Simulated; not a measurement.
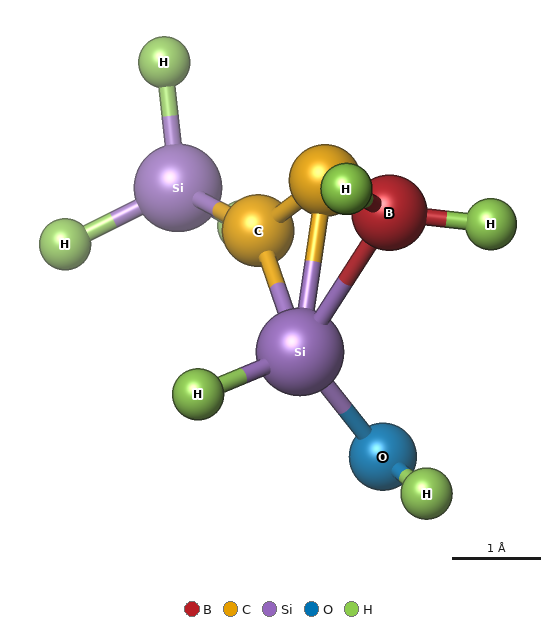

Fig. 1: The structure as given in the input (ball-and-stick view, seen at a tilt).

# Molecular dynamics of C$_{2}$H$_{7}$BOSi$_{2}$ (part 1 of 5)

The run: molecular dynamics of C$_{2}$H$_{7}$BOSi$_{2}$. Method and program: RKS PBE0/STO-3G.

It belongs to a series of runs on one base structure; here: dynamics from the start.

### The input
```yaml
crystal:
  periodic: [false, false, false]
  atoms:
    - { symbol: B, position_ang: [0.002727, -1.515427, 1.529235] }
    - { symbol: C, position_ang: [-0.268353, -1.117418, 0.100567] }
    - { symbol: C, position_ang: [-0.084567, -0.078702, -0.697699] }
    - { symbol: Si, position_ang: [-0.396821, 0.364337, -2.454978] }
    - { symbol: Si, position_ang: [0.587135, 0.464724, 0.989905] }
    - { symbol: O, position_ang: [-0.315592, 1.765221, 1.647075] }
    - { symbol: H, position_ang: [0.92786, -2.202204, 1.745233] }
    - { symbol: H, position_ang: [-0.89425, -1.512739, 2.283409] }
    - { symbol: H, position_ang: [-1.559227, 1.225992, -2.520184] }
    - { symbol: H, position_ang: [0.752652, 1.07353, -2.972487] }
    - { symbol: H, position_ang: [-0.642673, -0.831606, -3.233298] }
    - { symbol: H, position_ang: [2.037013, 0.657145, 0.940743] }
    - { symbol: H, position_ang: [-0.125602, 1.672348, 2.657178] }
basis:
  gaussian: { orbitals: STO-3G }
hamiltonian:
  xc: pbe0
md:
  timestep: 0.5
  n_steps: 223
  ensemble: nvt_langevin
  temperature: 1000.0
  initial_velocities: maxwell_boltzmann
  seed: 327549
  friction: 0.02
```

Machine: 1 thread of Arm Neoverse V2, 24 GiB of memory available, shared host.

Run as:
```bash
dft run input.yaml --threads 1 --pin off --max-ram 2048MiB --backend cpu --events-out ev --progress --plain --runs-dir out
```

### What the program printed
```
Engine: dft, aarch64-unknown-linux-gnu
Functional definition: PBE0
  parameter a = 0.25
  parameter kappa = 0.804
  parameter beta = 0.06672455060314922
  exchange = (1 - a)*pbe_x(kappa = kappa, mu = beta*pi^2/3) + a*exact_x
  correlation = pbe_c(beta = beta)
632 factors; integrals over basis functions are off by at most 2.0e-5 eV
mean field evaluation 1: about -20405.2356 eV, gradient 2.8e1 eV
mean field evaluation 2: about -20405.4123 eV, gradient 2.9e1 eV
mean field evaluation 4: about -20408.0302 eV, gradient 1.3e0 eV
mean field evaluation 8: about -20407.9635 eV, gradient 7.0e-2 eV
mean field -20407.96352523 eV, -749.9788265377 hartree, gradient 7.5e-5 eV, S^2 0.000000; 0 other end points of the search recorded, 0 dependent functions left out
the calculation of the forces begins
reference -20407.96354449 eV, -749.9788272456 hartree; 30, 30 occupied and 15, 15 virtual orbitals, 632 factors
md step     0: t =     0.00 fs  T =   923.1 K  F+E_penalty+E_count = -20407.96352523 eV  E_kin = 1.551120 eV  (23 SCF iters)
these checks for a lower state are left out or cut short: starts, cluster_reference, orbital_swaps, neighbouring_geometries, increment
632 factors; integrals over basis functions are off by at most 2.0e-5 eV
mean field evaluation 16: about -20408.0199 eV, gradient 4.6e-3 eV
mean field -20407.94857844 eV, -749.9782772531 hartree, gradient 1.4e-5 eV, S^2 0.000000; 0 other end points of the search recorded, 0 dependent functions left out
the calculation of the forces begins
reference -20407.94859767 eV, -749.9782779601 hartree; 30, 30 occupied and 15, 15 virtual orbitals, 632 factors
md step     1: t =     0.50 fs  T =   902.9 K  F+E_penalty+E_count = -20407.94857844 eV  E_kin = 1.517236 eV  (28 SCF iters)
[... from here on the SCF iterations and repeated set-up lines of each step are left out, up to the last step ...]
md step     2: t =     1.00 fs  T =   859.3 K  F+E_penalty+E_count = -20407.86873159 eV  E_kin = 1.443881 eV  (28 SCF iters)
md step     3: t =     1.50 fs  T =   766.0 K  F+E_penalty+E_count = -20407.73834177 eV  E_kin = 1.287170 eV  (28 SCF iters)
md step     4: t =     2.00 fs  T =   621.0 K  F+E_penalty+E_count = -20407.58836958 eV  E_kin = 1.043501 eV  (29 SCF iters)
md step     5: t =     2.50 fs  T =   481.0 K  F+E_penalty+E_count = -20407.45783210 eV  E_kin = 0.808197 eV  (29 SCF iters)
md step     6: t =     3.00 fs  T =   427.3 K  F+E_penalty+E_count = -20407.38435849 eV  E_kin = 0.717974 eV  (28 SCF iters)
md step     7: t =     3.50 fs  T =   424.7 K  F+E_penalty+E_count = -20407.37838348 eV  E_kin = 0.713654 eV  (28 SCF iters)
md step     8: t =     4.00 fs  T =   432.8 K  F+E_penalty+E_count = -20407.41691557 eV  E_kin = 0.727199 eV  (28 SCF iters)
md step     9: t =     4.50 fs  T =   417.6 K  F+E_penalty+E_count = -20407.48350764 eV  E_kin = 0.701765 eV  (28 SCF iters)
md step    10: t =     5.00 fs  T =   466.9 K  F+E_penalty+E_count = -20407.55984193 eV  E_kin = 0.784619 eV  (28 SCF iters)
md step    11: t =     5.50 fs  T =   515.4 K  F+E_penalty+E_count = -20407.61204920 eV  E_kin = 0.866044 eV  (28 SCF iters)
md step    12: t =     6.00 fs  T =   560.7 K  F+E_penalty+E_count = -20407.60968571 eV  E_kin = 0.942262 eV  (28 SCF iters)
md step    13: t =     6.50 fs  T =   491.3 K  F+E_penalty+E_count = -20407.54879093 eV  E_kin = 0.825591 eV  (28 SCF iters)
md step    14: t =     7.00 fs  T =   416.0 K  F+E_penalty+E_count = -20407.44861864 eV  E_kin = 0.698997 eV  (28 SCF iters)
md step    15: t =     7.50 fs  T =   386.8 K  F+E_penalty+E_count = -20407.33143555 eV  E_kin = 0.649995 eV  (28 SCF iters)
md step    16: t =     8.00 fs  T =   329.1 K  F+E_penalty+E_count = -20407.21852592 eV  E_kin = 0.553003 eV  (25 SCF iters)
md step    17: t =     8.50 fs  T =   293.2 K  F+E_penalty+E_count = -20407.13166583 eV  E_kin = 0.492719 eV  (29 SCF iters)
md step    18: t =     9.00 fs  T =   281.6 K  F+E_penalty+E_count = -20407.08990762 eV  E_kin = 0.473219 eV  (28 SCF iters)
md step    19: t =     9.50 fs  T =   289.7 K  F+E_penalty+E_count = -20407.09815722 eV  E_kin = 0.486798 eV  (28 SCF iters)
md step    20: t =    10.00 fs  T =   342.1 K  F+E_penalty+E_count = -20407.14323102 eV  E_kin = 0.574838 eV  (29 SCF iters)
md step    21: t =    10.50 fs  T =   357.6 K  F+E_penalty+E_count = -20407.21133265 eV  E_kin = 0.600928 eV  (29 SCF iters)
md step    22: t =    11.00 fs  T =   425.6 K  F+E_penalty+E_count = -20407.29451700 eV  E_kin = 0.715107 eV  (29 SCF iters)
md step    23: t =    11.50 fs  T =   416.0 K  F+E_penalty+E_count = -20407.37820005 eV  E_kin = 0.698985 eV  (29 SCF iters)
md step    24: t =    12.00 fs  T =   504.9 K  F+E_penalty+E_count = -20407.45095327 eV  E_kin = 0.848367 eV  (28 SCF iters)
md step    25: t =    12.50 fs  T =   538.4 K  F+E_penalty+E_count = -20407.49926165 eV  E_kin = 0.904758 eV  (28 SCF iters)
md step    26: t =    13.00 fs  T =   582.4 K  F+E_penalty+E_count = -20407.51491130 eV  E_kin = 0.978618 eV  (29 SCF iters)
md step    27: t =    13.50 fs  T =   559.8 K  F+E_penalty+E_count = -20407.48806057 eV  E_kin = 0.940641 eV  (29 SCF iters)
md step    28: t =    14.00 fs  T =   525.0 K  F+E_penalty+E_count = -20407.43205857 eV  E_kin = 0.882212 eV  (28 SCF iters)
md step    29: t =    14.50 fs  T =   491.6 K  F+E_penalty+E_count = -20407.35862497 eV  E_kin = 0.826057 eV  (28 SCF iters)
md step    30: t =    15.00 fs  T =   467.8 K  F+E_penalty+E_count = -20407.28346179 eV  E_kin = 0.786001 eV  (28 SCF iters)
md step    31: t =    15.50 fs  T =   454.6 K  F+E_penalty+E_count = -20407.22991896 eV  E_kin = 0.763851 eV  (28 SCF iters)
md step    32: t =    16.00 fs  T =   494.2 K  F+E_penalty+E_count = -20407.22093785 eV  E_kin = 0.830372 eV  (28 SCF iters)
md step    33: t =    16.50 fs  T =   524.7 K  F+E_penalty+E_count = -20407.27165397 eV  E_kin = 0.881664 eV  (28 SCF iters)
md step    34: t =    17.00 fs  T =   566.8 K  F+E_penalty+E_count = -20407.36298972 eV  E_kin = 0.952463 eV  (25 SCF iters)
md step    35: t =    17.50 fs  T =   597.3 K  F+E_penalty+E_count = -20407.46097958 eV  E_kin = 1.003701 eV  (28 SCF iters)
md step    36: t =    18.00 fs  T =   648.7 K  F+E_penalty+E_count = -20407.53463474 eV  E_kin = 1.090086 eV  (29 SCF iters)
md step    37: t =    18.50 fs  T =   648.7 K  F+E_penalty+E_count = -20407.55592577 eV  E_kin = 1.090117 eV  (28 SCF iters)
md step    38: t =    19.00 fs  T =   665.7 K  F+E_penalty+E_count = -20407.52252374 eV  E_kin = 1.118551 eV  (28 SCF iters)
md step    39: t =    19.50 fs  T =   538.8 K  F+E_penalty+E_count = -20407.44701214 eV  E_kin = 0.905318 eV  (29 SCF iters)
md step    40: t =    20.00 fs  T =   459.5 K  F+E_penalty+E_count = -20407.35616223 eV  E_kin = 0.772065 eV  (29 SCF iters)
md step    41: t =    20.50 fs  T =   419.1 K  F+E_penalty+E_count = -20407.27424817 eV  E_kin = 0.704220 eV  (28 SCF iters)
md step    42: t =    21.00 fs  T =   466.4 K  F+E_penalty+E_count = -20407.22689354 eV  E_kin = 0.783778 eV  (28 SCF iters)
md step    43: t =    21.50 fs  T =   472.8 K  F+E_penalty+E_count = -20407.20303526 eV  E_kin = 0.794408 eV  (28 SCF iters)
md step    44: t =    22.00 fs  T =   476.8 K  F+E_penalty+E_count = -20407.18718186 eV  E_kin = 0.801251 eV  (28 SCF iters)
md step    45: t =    22.50 fs  T =   478.8 K  F+E_penalty+E_count = -20407.17073968 eV  E_kin = 0.804507 eV  (28 SCF iters)
md step    46: t =    23.00 fs  T =   517.8 K  F+E_penalty+E_count = -20407.16310727 eV  E_kin = 0.870155 eV  (29 SCF iters)
md step    47: t =    23.50 fs  T =   470.1 K  F+E_penalty+E_count = -20407.17063550 eV  E_kin = 0.789998 eV  (29 SCF iters)
md step    48: t =    24.00 fs  T =   466.4 K  F+E_penalty+E_count = -20407.19784149 eV  E_kin = 0.783664 eV  (28 SCF iters)
md step    49: t =    24.50 fs  T =   550.1 K  F+E_penalty+E_count = -20407.26468629 eV  E_kin = 0.924402 eV  (29 SCF iters)
md step    50: t =    25.00 fs  T =   629.8 K  F+E_penalty+E_count = -20407.37330598 eV  E_kin = 1.058310 eV  (28 SCF iters)
md step    51: t =    25.50 fs  T =   691.3 K  F+E_penalty+E_count = -20407.50307332 eV  E_kin = 1.161638 eV  (28 SCF iters)
md step    52: t =    26.00 fs  T =   767.4 K  F+E_penalty+E_count = -20407.61469176 eV  E_kin = 1.289496 eV  (25 SCF iters)
md step    53: t =    26.50 fs  T =   828.1 K  F+E_penalty+E_count = -20407.67523055 eV  E_kin = 1.391550 eV  (30 SCF iters)
md step    54: t =    27.00 fs  T =   787.8 K  F+E_penalty+E_count = -20407.65844708 eV  E_kin = 1.323748 eV  (29 SCF iters)
md step    55: t =    27.50 fs  T =   757.5 K  F+E_penalty+E_count = -20407.56423430 eV  E_kin = 1.272880 eV  (29 SCF iters)
md step    56: t =    28.00 fs  T =   710.2 K  F+E_penalty+E_count = -20407.42240400 eV  E_kin = 1.193415 eV  (28 SCF iters)
md step    57: t =    28.50 fs  T =   621.3 K  F+E_penalty+E_count = -20407.30433518 eV  E_kin = 1.044075 eV  (28 SCF iters)
md step    58: t =    29.00 fs  T =   614.5 K  F+E_penalty+E_count = -20407.28044367 eV  E_kin = 1.032634 eV  (28 SCF iters)
md step    59: t =    29.50 fs  T =   715.5 K  F+E_penalty+E_count = -20407.32966506 eV  E_kin = 1.202357 eV  (28 SCF iters)
md step    60: t =    30.00 fs  T =   772.1 K  F+E_penalty+E_count = -20407.42137570 eV  E_kin = 1.297427 eV  (28 SCF iters)
md step    61: t =    30.50 fs  T =   861.9 K  F+E_penalty+E_count = -20407.53481156 eV  E_kin = 1.448258 eV  (29 SCF iters)
md step    62: t =    31.00 fs  T =   942.0 K  F+E_penalty+E_count = -20407.63095944 eV  E_kin = 1.582996 eV  (30 SCF iters)
md step    63: t =    31.50 fs  T =  1038.4 K  F+E_penalty+E_count = -20407.66745396 eV  E_kin = 1.744861 eV  (29 SCF iters)
md step    64: t =    32.00 fs  T =  1025.2 K  F+E_penalty+E_count = -20407.62543235 eV  E_kin = 1.722780 eV  (29 SCF iters)
md step    65: t =    32.50 fs  T =   925.7 K  F+E_penalty+E_count = -20407.54203610 eV  E_kin = 1.555562 eV  (29 SCF iters)
md step    66: t =    33.00 fs  T =   890.0 K  F+E_penalty+E_count = -20407.44716543 eV  E_kin = 1.495554 eV  (28 SCF iters)
md step    67: t =    33.50 fs  T =   886.4 K  F+E_penalty+E_count = -20407.35222501 eV  E_kin = 1.489453 eV  (28 SCF iters)
md step    68: t =    34.00 fs  T =   863.7 K  F+E_penalty+E_count = -20407.27055186 eV  E_kin = 1.451293 eV  (28 SCF iters)
md step    69: t =    34.50 fs  T =   866.9 K  F+E_penalty+E_count = -20407.21269303 eV  E_kin = 1.456766 eV  (28 SCF iters)
md step    70: t =    35.00 fs  T =   836.0 K  F+E_penalty+E_count = -20407.19190336 eV  E_kin = 1.404725 eV  (25 SCF iters)
md step    71: t =    35.50 fs  T =   796.3 K  F+E_penalty+E_count = -20407.20676117 eV  E_kin = 1.338042 eV  (28 SCF iters)
md step    72: t =    36.00 fs  T =   831.9 K  F+E_penalty+E_count = -20407.24392529 eV  E_kin = 1.397865 eV  (28 SCF iters)
md step    73: t =    36.50 fs  T =   870.1 K  F+E_penalty+E_count = -20407.28526523 eV  E_kin = 1.462056 eV  (28 SCF iters)
md step    74: t =    37.00 fs  T =   927.8 K  F+E_penalty+E_count = -20407.33137587 eV  E_kin = 1.559089 eV  (28 SCF iters)
md step    75: t =    37.50 fs  T =   943.2 K  F+E_penalty+E_count = -20407.37686077 eV  E_kin = 1.584856 eV  (29 SCF iters)
md step    76: t =    38.00 fs  T =   976.0 K  F+E_penalty+E_count = -20407.40303425 eV  E_kin = 1.640016 eV  (29 SCF iters)
md step    77: t =    38.50 fs  T =   989.1 K  F+E_penalty+E_count = -20407.38695017 eV  E_kin = 1.662108 eV  (28 SCF iters)
md step    78: t =    39.00 fs  T =   887.7 K  F+E_penalty+E_count = -20407.30808206 eV  E_kin = 1.491727 eV  (28 SCF iters)
md step    79: t =    39.50 fs  T =   844.8 K  F+E_penalty+E_count = -20407.19107285 eV  E_kin = 1.419585 eV  (28 SCF iters)
md step    80: t =    40.00 fs  T =   832.9 K  F+E_penalty+E_count = -20407.07073383 eV  E_kin = 1.399509 eV  (28 SCF iters)
md step    81: t =    40.50 fs  T =   836.2 K  F+E_penalty+E_count = -20406.97235855 eV  E_kin = 1.405141 eV  (28 SCF iters)
md step    82: t =    41.00 fs  T =   848.9 K  F+E_penalty+E_count = -20406.92434048 eV  E_kin = 1.426445 eV  (29 SCF iters)
md step    83: t =    41.50 fs  T =   817.0 K  F+E_penalty+E_count = -20406.93638624 eV  E_kin = 1.372832 eV  (29 SCF iters)
md step    84: t =    42.00 fs  T =   787.7 K  F+E_penalty+E_count = -20406.99629261 eV  E_kin = 1.323599 eV  (29 SCF iters)
md step    85: t =    42.50 fs  T =   811.0 K  F+E_penalty+E_count = -20407.08548646 eV  E_kin = 1.362861 eV  (29 SCF iters)
md step    86: t =    43.00 fs  T =   952.0 K  F+E_penalty+E_count = -20407.17845636 eV  E_kin = 1.599760 eV  (29 SCF iters)
md step    87: t =    43.50 fs  T =   951.0 K  F+E_penalty+E_count = -20407.24437456 eV  E_kin = 1.597964 eV  (29 SCF iters)
md step    88: t =    44.00 fs  T =   939.3 K  F+E_penalty+E_count = -20407.26685723 eV  E_kin = 1.578423 eV  (25 SCF iters)
md step    89: t =    44.50 fs  T =   901.9 K  F+E_penalty+E_count = -20407.23785103 eV  E_kin = 1.515581 eV  (29 SCF iters)
md step    90: t =    45.00 fs  T =   861.2 K  F+E_penalty+E_count = -20407.16630564 eV  E_kin = 1.447222 eV  (29 SCF iters)
md step    91: t =    45.50 fs  T =   835.9 K  F+E_penalty+E_count = -20407.07470210 eV  E_kin = 1.404573 eV  (29 SCF iters)
md step    92: t =    46.00 fs  T =   817.1 K  F+E_penalty+E_count = -20406.97195191 eV  E_kin = 1.373008 eV  (30 SCF iters)
md step    93: t =    46.50 fs  T =   722.3 K  F+E_penalty+E_count = -20406.87799165 eV  E_kin = 1.213809 eV  (30 SCF iters)
md step    94: t =    47.00 fs  T =   700.4 K  F+E_penalty+E_count = -20406.81847020 eV  E_kin = 1.176997 eV  (29 SCF iters)
md step    95: t =    47.50 fs  T =   690.1 K  F+E_penalty+E_count = -20406.81170882 eV  E_kin = 1.159579 eV  (30 SCF iters)
md step    96: t =    48.00 fs  T =   741.8 K  F+E_penalty+E_count = -20406.86113264 eV  E_kin = 1.246545 eV  (30 SCF iters)
md step    97: t =    48.50 fs  T =   820.2 K  F+E_penalty+E_count = -20406.95530428 eV  E_kin = 1.378234 eV  (29 SCF iters)
md step    98: t =    49.00 fs  T =   860.1 K  F+E_penalty+E_count = -20407.06688341 eV  E_kin = 1.445293 eV  (30 SCF iters)
md step    99: t =    49.50 fs  T =   981.1 K  F+E_penalty+E_count = -20407.17244731 eV  E_kin = 1.648558 eV  (28 SCF iters)
md step   100: t =    50.00 fs  T =  1026.5 K  F+E_penalty+E_count = -20407.25346359 eV  E_kin = 1.724962 eV  (28 SCF iters)
md step   101: t =    50.50 fs  T =  1006.4 K  F+E_penalty+E_count = -20407.29943204 eV  E_kin = 1.691198 eV  (30 SCF iters)
md step   102: t =    51.00 fs  T =   979.2 K  F+E_penalty+E_count = -20407.30703962 eV  E_kin = 1.645499 eV  (29 SCF iters)
md step   103: t =    51.50 fs  T =  1013.4 K  F+E_penalty+E_count = -20407.27438125 eV  E_kin = 1.702977 eV  (29 SCF iters)
md step   104: t =    52.00 fs  T =   978.8 K  F+E_penalty+E_count = -20407.21389262 eV  E_kin = 1.644700 eV  (29 SCF iters)
md step   105: t =    52.50 fs  T =   973.4 K  F+E_penalty+E_count = -20407.14599686 eV  E_kin = 1.635641 eV  (30 SCF iters)
md step   106: t =    53.00 fs  T =   958.8 K  F+E_penalty+E_count = -20407.09137281 eV  E_kin = 1.611148 eV  (25 SCF iters)
md step   107: t =    53.50 fs  T =   916.3 K  F+E_penalty+E_count = -20407.07079191 eV  E_kin = 1.539806 eV  (29 SCF iters)
md step   108: t =    54.00 fs  T =   851.5 K  F+E_penalty+E_count = -20407.09686427 eV  E_kin = 1.430798 eV  (28 SCF iters)
md step   109: t =    54.50 fs  T =   966.8 K  F+E_penalty+E_count = -20407.16120926 eV  E_kin = 1.624653 eV  (28 SCF iters)
md step   110: t =    55.00 fs  T =  1045.9 K  F+E_penalty+E_count = -20407.24701054 eV  E_kin = 1.757583 eV  (29 SCF iters)
md step   111: t =    55.50 fs  T =  1117.4 K  F+E_penalty+E_count = -20407.32285573 eV  E_kin = 1.877647 eV  (28 SCF iters)
md step   112: t =    56.00 fs  T =  1175.3 K  F+E_penalty+E_count = -20407.36057451 eV  E_kin = 1.974876 eV  (28 SCF iters)
md step   113: t =    56.50 fs  T =  1166.1 K  F+E_penalty+E_count = -20407.34652682 eV  E_kin = 1.959448 eV  (28 SCF iters)
md step   114: t =    57.00 fs  T =  1211.9 K  F+E_penalty+E_count = -20407.28992565 eV  E_kin = 2.036493 eV  (28 SCF iters)
md step   115: t =    57.50 fs  T =  1147.1 K  F+E_penalty+E_count = -20407.21017211 eV  E_kin = 1.927598 eV  (28 SCF iters)
md step   116: t =    58.00 fs  T =  1102.1 K  F+E_penalty+E_count = -20407.13077059 eV  E_kin = 1.851974 eV  (28 SCF iters)
md step   117: t =    58.50 fs  T =  1019.7 K  F+E_penalty+E_count = -20407.06943128 eV  E_kin = 1.713472 eV  (28 SCF iters)
md step   118: t =    59.00 fs  T =  1067.0 K  F+E_penalty+E_count = -20407.03391071 eV  E_kin = 1.792921 eV  (28 SCF iters)
md step   119: t =    59.50 fs  T =  1110.2 K  F+E_penalty+E_count = -20407.02507384 eV  E_kin = 1.865610 eV  (28 SCF iters)
md step   120: t =    60.00 fs  T =  1117.4 K  F+E_penalty+E_count = -20407.04207793 eV  E_kin = 1.877646 eV  (28 SCF iters)
md step   121: t =    60.50 fs  T =  1163.5 K  F+E_penalty+E_count = -20407.07537364 eV  E_kin = 1.955093 eV  (28 SCF iters)
md step   122: t =    61.00 fs  T =  1165.0 K  F+E_penalty+E_count = -20407.12107228 eV  E_kin = 1.957565 eV  (27 SCF iters)
md step   123: t =    61.50 fs  T =  1149.6 K  F+E_penalty+E_count = -20407.17417197 eV  E_kin = 1.931701 eV  (28 SCF iters)
md step   124: t =    62.00 fs  T =  1126.4 K  F+E_penalty+E_count = -20407.23453709 eV  E_kin = 1.892765 eV  (24 SCF iters)
md step   125: t =    62.50 fs  T =  1138.5 K  F+E_penalty+E_count = -20407.31003585 eV  E_kin = 1.913065 eV  (28 SCF iters)
md step   126: t =    63.00 fs  T =  1144.6 K  F+E_penalty+E_count = -20407.38851614 eV  E_kin = 1.923415 eV  (28 SCF iters)
md step   127: t =    63.50 fs  T =  1167.6 K  F+E_penalty+E_count = -20407.46175592 eV  E_kin = 1.962095 eV  (28 SCF iters)
md step   128: t =    64.00 fs  T =  1221.4 K  F+E_penalty+E_count = -20407.50201601 eV  E_kin = 2.052435 eV  (28 SCF iters)
md step   129: t =    64.50 fs  T =  1211.0 K  F+E_penalty+E_count = -20407.48613937 eV  E_kin = 2.034962 eV  (28 SCF iters)
md step   130: t =    65.00 fs  T =  1164.2 K  F+E_penalty+E_count = -20407.41849529 eV  E_kin = 1.956239 eV  (28 SCF iters)
md step   131: t =    65.50 fs  T =  1063.0 K  F+E_penalty+E_count = -20407.32379192 eV  E_kin = 1.786168 eV  (28 SCF iters)
```

The PBE0/STO-3G dynamics run behind this (13 atoms in its input) took 10 min of wall time on one thread of Arm Neoverse V2. The machine was shared, and the program was a development build.
